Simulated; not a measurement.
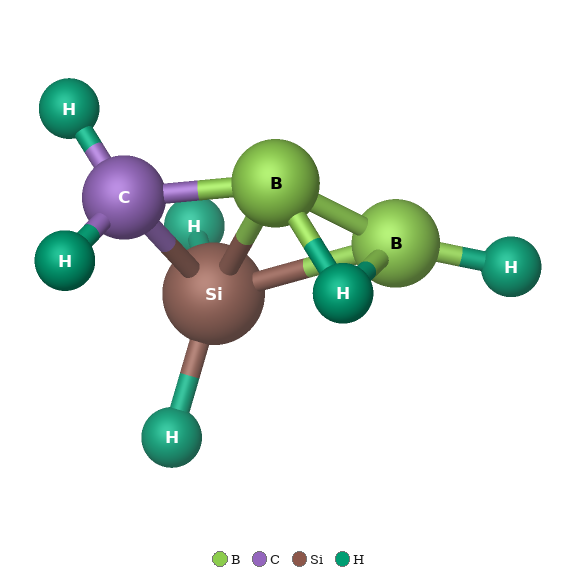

Computed geometry: PBE0-D4/def2-TZVP optimisation. No frequency run is at hand to confirm it as a minimum. Properties computed with RKS PBE-D4/def2-TZVPP.

Computed properties:

The species is CH₆B₂Si.
- dispersion correction: −19.4 kJ/mol

Cost: a run of the PBE-D4/def2-TZVPP calculation behind this (10 atoms in its input) needed 3.7 s of wall time on 2 threads of Intel Xeon Platinum 8259CL. The host was shared, so the time is rough. The program was a development build.
